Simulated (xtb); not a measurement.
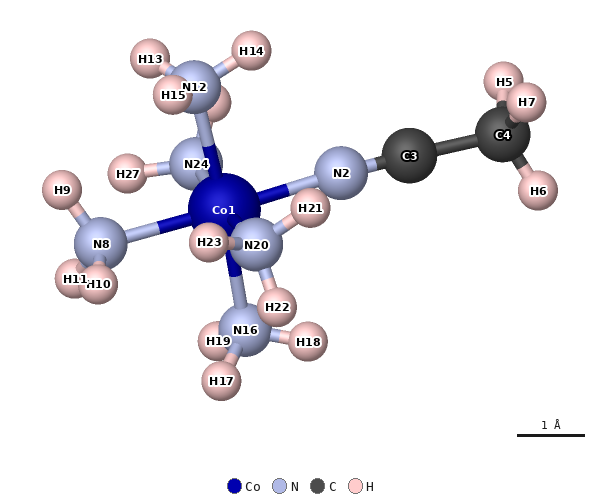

Fig. 1: The starting structure (ball-and-stick view, seen at a tilt; atoms are numbered from 1 in the order of the input). Sticks mark near contacts.

## Run report: C₂H₁₈CoN₆ (charge +3), geometry relaxation (part 1 of 5)

- system: C₂H₁₈CoN₆, charge +3
- method: GFN1-xTB (xtb 6.7.1)

**The input (start.xyz)**
```
27

Co    -0.016450     0.042720    -0.520700
N      0.034410     0.001570     1.346880
C     -0.019810    -0.083220     2.440980
C     -0.071600    -0.034780     3.891520
H      0.348420    -1.037840     4.257250
H     -0.999860     0.209380     4.205420
H      0.644470     0.755120     4.193370
N     -0.034490     0.012640    -2.472410
H      0.864480    -0.263640    -2.836310
H     -0.271510     0.965250    -2.816070
H     -0.732930    -0.659650    -2.838230
N      2.013000     0.017370    -0.597010
H      2.341940    -0.750030    -1.027060
H      2.356150     0.065680     0.360800
H      2.283900     0.757680    -1.083370
N     -2.026470    -0.062780    -0.552040
H     -2.395790     0.747980    -1.218420
H     -2.336690     0.287180     0.284960
H     -2.394190    -0.836410    -0.850420
N      0.067510     1.952470    -0.512570
H      0.544520     2.294700     0.346190
H     -0.829980     2.374470    -0.471790
H      0.511980     2.470220    -1.314320
N      0.019130    -1.942300    -0.428110
H     -0.794360    -2.330120    -0.017650
H      0.795010    -2.236120     0.041120
H     -0.018800    -2.400400    -1.396370
```

Machine: 1 thread of Intel Xeon @ 2.70GHz, 189 GiB of memory available, shared host.

Command:
```bash
xtb start.xyz --opt extreme -c 3 --gfn 1 | tee xtb.out
```

**Output**
```
* xtb version 6.7.1
   ID    Z sym.   atoms
    1   27 Co     1
    2    7 N      2, 8, 12, 16, 20, 24
    3    6 C      3, 4
    4    1 H      5-7, 9-11, 13-15, 17-19, 21-23, 25-27

           -------------------------------------------------
          |                Calculation Setup                |
           -------------------------------------------------

          program call               : xtb start.xyz --opt extreme -c 3 --gfn 1
          coordinate file            : start.xyz
          omp threads                :                     1

           -------------------------------------------------
          |                 G F N 1 - x T B                 |
           -------------------------------------------------

      * Hamiltonian:
        H0-scaling (s, p, d)           1.850000    2.250000    2.000000
        zeta-weighting                 0.000000
      * Dispersion:
        s8                             2.400000
        a1                             0.630000
        a2                             5.000000
        s9                             0.000000
      * Repulsion:
        kExp                           1.500000
        rExp                           1.000000
      * Coulomb:
        alpha                          2.000000
        third order                    atomic
        anisotropic                    false
      * Halogen bond correction:
        rad-scale                      1.300000
        damping                        0.440000

          ...................................................
          :                      SETUP                      :
          :.................................................:
          :  # basis functions                  78          :
          :  # atomic orbitals                  77          :
          :  # shells                           55          :
          :  # electrons                        62          :
          :  # halogen bonds                     0          :
          :  max. iterations                   250          :
          :  Hamiltonian                  GFN1-xTB          :
          :  restarted?                      false          :
          :  GBSA solvation                  false          :
          :  PC potential                    false          :
          :  electronic temp.          300.0000000     K    :
          :  accuracy                    1.0000000          :
          :  -> integral cutoff          0.2500000E+02      :
          :  -> integral neglect         0.1000000E-07      :
          :  -> SCF convergence          0.1000000E-05 Eh   :
          :  -> wf. convergence          0.2000000E-04 e    :
          :  Broyden damping             0.4000000          :
          :  net charge                          3          :
          :  unpaired electrons                  0          :
          ...................................................

 iter      E             dE          RMSdq      gap      omega  full diag
   1    -35.3858641 -0.353859E+02  0.763E+00    3.15       0.0  T
   2    -35.4706584 -0.847943E-01  0.422E+00    2.22       1.0  T
   3    -35.4280244  0.426340E-01  0.300E+00    1.76       1.0  T
   4    -35.5454479 -0.117424E+00  0.643E-01    2.35       1.0  T
   5    -35.5534947 -0.804685E-02  0.169E-01    2.38       1.0  T
   6    -35.5539086 -0.413863E-03  0.230E-02    2.42       1.0  T
   7    -35.5539139 -0.530486E-05  0.415E-03    2.43       4.6  T
   8    -35.5539141 -0.230376E-06  0.144E-03    2.43      13.3  T
   9    -35.5539141 -0.136356E-07  0.378E-04    2.43      51.0  T
  10    -35.5539141 -0.762370E-09  0.121E-04    2.43     159.0  T
  11    -35.5539141 -0.182027E-09  0.370E-05    2.43     519.8  T

   *** convergence criteria satisfied after 11 iterations ***

         #    Occupation            Energy/Eh            Energy/eV
      -------------------------------------------------------------
         1        2.0000           -1.2716038             -34.6021
       ...           ...                  ...                  ...
        25        2.0000           -0.9622831             -26.1851
        26        2.0000           -0.9531621             -25.9369
        27        2.0000           -0.9263808             -25.2081
        28        2.0000           -0.9201605             -25.0388
        29        2.0000           -0.9127730             -24.8378
        30        2.0000           -0.9074487             -24.6929
        31        2.0000           -0.9044446             -24.6112 (HOMO)
        32                         -0.8152661             -22.1845 (LUMO)
        33                         -0.7967245             -21.6800
        34                         -0.6673173             -18.1586
        35                         -0.6660061             -18.1229
        36                         -0.6313704             -17.1805
       ...                                ...                  ...
        77                          1.2082575              32.8784
      -------------------------------------------------------------
                  HL-Gap            0.0891785 Eh            2.4267 eV
             Fermi-level           -0.8598554 Eh          -23.3979 eV

 SCC (total)                   0 d,  0 h,  0 min,  0.045 sec
 SCC setup                      ...        0 min,  0.000 sec (  0.557%)
 Dispersion                     ...        0 min,  0.000 sec (  0.479%)
 classical contributions        ...        0 min,  0.000 sec (  0.156%)
 integral evaluation            ...        0 min,  0.011 sec ( 24.078%)
 iterations                     ...        0 min,  0.013 sec ( 29.148%)
 molecular gradient             ...        0 min,  0.020 sec ( 44.833%)
 printout                       ...        0 min,  0.000 sec (  0.717%)

         :::::::::::::::::::::::::::::::::::::::::::::::::::::
         ::                     SUMMARY                     ::
         :::::::::::::::::::::::::::::::::::::::::::::::::::::
         :: total energy             -35.013909139850 Eh    ::
         :: gradient norm              0.420614833304 Eh/a0 ::
         :: HOMO-LUMO gap              2.426670622269 eV    ::
         ::.................................................::
         :: SCC energy               -35.553914145281 Eh    ::
         :: -> electrostatic           0.735433131748 Eh    ::
         :: repulsion energy           0.553594317539 Eh    ::
         :: dispersion energy         -0.013589312109 Eh    ::
         :: halogen bond corr.         0.000000000000 Eh    ::
         :: add. restraining           0.000000000000 Eh    ::
         :: total charge               3.000000000000 e     ::
         :::::::::::::::::::::::::::::::::::::::::::::::::::::

      -----------------------------------------------------------
     |                   =====================                   |
     |                        A N C O P T                        |
     |                   =====================                   |
     |               Approximate Normal Coordinate               |
     |                Rational Function Optimizer                |
      -----------------------------------------------------------
      -----------------------------------------------------------
     |                   =====================                   |
     |                        A N C O P T                        |
     |                   =====================                   |
     |               Approximate Normal Coordinate               |
     |                Rational Function Optimizer                |
      -----------------------------------------------------------

          ...................................................
          :                      SETUP                      :
          :.................................................:
          :   optimization level           extreme          :
          :   max. optcycles                   540          :
          :   ANC micro-cycles                  20          :
          :   degrees of freedom                75          :
          :.................................................:
          :   RF solver                   davidson          :
          :   write xtbopt.log                true          :
          :   linear?                        false          :
          :   energy convergence         0.5000000E-07 Eh   :
          :   grad. convergence          0.5000000E-04 Eh/α :
          :   maxmium RF displ.          1.0000000          :
          :   Hlow (freq-cutoff)         0.1000000E-01      :
          :   Hmax (freq-cutoff)         5.0000000          :
          :   S6 in model hess.         20.0000000          :
          ...................................................

generating ANC from exact Hessian ...
Using Lindh-Hessian (1995)
 Shifting diagonal of input Hessian by    9.6820285099898026E-003
 Lowest  eigenvalues of input Hessian
    0.000000    0.000000    0.000000    0.000000    0.000000    0.000000
    0.010000    0.010346    0.010911    0.011296    0.011925    0.012181
    0.012943    0.013729    0.014450    0.014707    0.015108    0.015244
 Highest eigenvalues
    1.373720    1.568018    1.662643    1.740670    1.802442    2.902489

........................................................................
.............................. CYCLE    1 ..............................
........................................................................

 iter      E             dE          RMSdq      gap      omega  full diag
   1    -35.5539141 -0.355539E+02  0.755E-06    2.43       0.0  T
   2    -35.5539141 -0.262901E-12  0.290E-06    2.43    6629.3  T
   3    -35.5539141 -0.213163E-13  0.299E-06    2.43    6427.2  T
     SCC iter.                  ...        0 min,  0.003 sec
     gradient                   ...        0 min,  0.021 sec
 * total energy  :   -35.0139091 Eh     change       -0.1193712E-10 Eh
   gradient norm :     0.4206149 Eh/α   predicted     0.0000000E+00 (-100.00%)
   displ. norm   :     0.3026233 α      lambda       -0.1045696E+00
   maximum displ.:     0.1146704 α      in ANC's #70, #52, #60, ...

........................................................................
.............................. CYCLE    2 ..............................
........................................................................

 iter      E             dE          RMSdq      gap      omega  full diag
   1    -35.4998562 -0.354999E+02  0.170E-01    2.56       0.0  T
   2    -35.5003636 -0.507360E-03  0.866E-02    2.56       1.0  T
   3    -35.5004190 -0.553836E-04  0.433E-02    2.56       1.0  T
   4    -35.5004227 -0.374087E-05  0.136E-02    2.56       1.4  T
   5    -35.5004234 -0.657679E-06  0.301E-03    2.56       6.4  T
   6    -35.5004234 -0.604039E-08  0.141E-03    2.56      13.6  T
   7    -35.5004234 -0.521359E-07  0.488E-04    2.56      39.4  T
   8    -35.5004234 -0.460624E-08  0.508E-05    2.56     378.9  T
   9    -35.5004234 -0.390656E-10  0.106E-05    2.56    1821.2  T
     SCC iter.                  ...        0 min,  0.009 sec
     gradient                   ...        0 min,  0.020 sec
 * total energy  :   -35.0736220 Eh     change       -0.5971286E-01 Eh
   gradient norm :     0.0989929 Eh/α   predicted    -0.5708344E-01 (  -4.40%)
   displ. norm   :     0.2324393 α      lambda       -0.1329456E-01
   maximum displ.:     0.0833401 α      in ANC's #19, #20, #30, ...

........................................................................
.............................. CYCLE    3 ..............................
........................................................................

 iter      E             dE          RMSdq      gap      omega  full diag
   1    -35.5053839 -0.355054E+02  0.686E-02    2.61       0.0  T
   2    -35.5054218 -0.378689E-04  0.412E-02    2.61       1.0  T
   3    -35.5054621 -0.403318E-04  0.223E-02    2.61       1.0  T
   4    -35.5054665 -0.432206E-05  0.630E-03    2.61       3.1  T
   5    -35.5054666 -0.158978E-06  0.243E-03    2.61       7.9  T
   6    -35.5054667 -0.709414E-07  0.599E-04    2.61      32.1  T
   7    -35.5054667 -0.255421E-08  0.125E-04    2.61     153.8  T
   8    -35.5054667 -0.198959E-09  0.127E-05    2.61    1510.8  T
     SCC iter.                  ...        0 min,  0.008 sec
     gradient                   ...        0 min,  0.020 sec
 * total energy  :   -35.0818060 Eh     change       -0.8183993E-02 Eh
   gradient norm :     0.0261364 Eh/α   predicted    -0.7006646E-02 ( -14.39%)
   displ. norm   :     0.1963248 α      lambda       -0.2521165E-02
   maximum displ.:     0.0824276 α      in ANC's #19, #20, #25, ...

........................................................................
.............................. CYCLE    4 ..............................
........................................................................

 iter      E             dE          RMSdq      gap      omega  full diag
   1    -35.5018008 -0.355018E+02  0.420E-02    2.64       0.0  T
   2    -35.5018164 -0.156531E-04  0.267E-02    2.63       1.0  T
   3    -35.5018366 -0.201668E-04  0.127E-02    2.63       1.5  T
   4    -35.5018377 -0.111109E-05  0.386E-03    2.63       5.0  T
   5    -35.5018377 -0.506832E-07  0.133E-03    2.63      14.4  T
   6    -35.5018378 -0.235356E-07  0.409E-04    2.63      47.0  T
   7    -35.5018378 -0.163527E-08  0.669E-05    2.63     287.5  T
   8    -35.5018378 -0.535110E-10  0.668E-06    2.63    2880.0  T
     SCC iter.                  ...        0 min,  0.008 sec
     gradient                   ...        0 min,  0.020 sec
 * total energy  :   -35.0834373 Eh     change       -0.1631337E-02 Eh
   gradient norm :     0.0142751 Eh/α   predicted    -0.1309486E-02 ( -19.73%)
   displ. norm   :     0.1278167 α      lambda       -0.7478140E-03
   maximum displ.:     0.0621607 α      in ANC's #19, #4, #20, ...

........................................................................
.............................. CYCLE    5 ..............................
........................................................................

 iter      E             dE          RMSdq      gap      omega  full diag
   1    -35.5007055 -0.355007E+02  0.215E-02    2.64       0.0  T
   2    -35.5007098 -0.425883E-05  0.116E-02    2.64       1.7  T
   3    -35.5007140 -0.425007E-05  0.651E-03    2.64       3.0  T
   4    -35.5007144 -0.376086E-06  0.243E-03    2.64       7.9  T
   5    -35.5007144 -0.217791E-07  0.667E-04    2.64      28.9  T
   6    -35.5007144 -0.656603E-08  0.187E-04    2.64     102.9  T
   7    -35.5007144 -0.308518E-09  0.334E-05    2.64     576.8  T
     SCC iter.                  ...        0 min,  0.007 sec
     gradient                   ...        0 min,  0.020 sec
 * total energy  :   -35.0839277 Eh     change       -0.4903394E-03 Eh
   gradient norm :     0.0102445 Eh/α   predicted    -0.3801097E-03 ( -22.48%)
   displ. norm   :     0.0881716 α      lambda       -0.3018946E-03
   maximum displ.:     0.0449461 α      in ANC's #4, #19, #31, ...

........................................................................
.............................. CYCLE    6 ..............................
........................................................................
```

The xtb run behind this (27 atoms in its input) needed 1.3 s (wall time) on one thread of Intel Xeon at 2.7 GHz. The machine was shared, so the time is rough.
